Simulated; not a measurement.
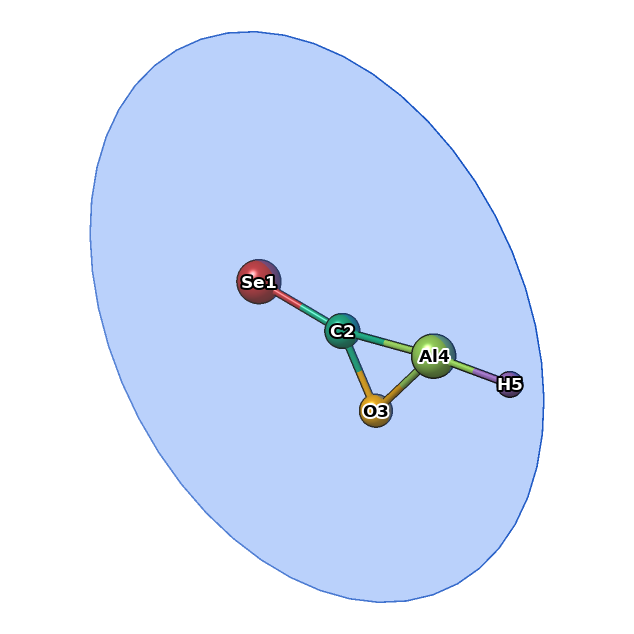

A disc through the centre of mass is drawn in. Depth is shown by fading: the farther an atom, the more it takes the colour of the background. The geometry was computed by an optimisation with PBE0-D4/def2-TZVP.

Q: Is the plane of the disc a mirror plane of the structure?

A: Yes. The reflection leaves Se1, C2, O3, Al4, H5 in place. The point group is Cs.

The PBE0-D4/def2-TZVP relaxation behind this (5 atoms in its input) took 31 s on 2 threads of Arm Neoverse V1. The host was shared, so the time is rough. The program was a development build.
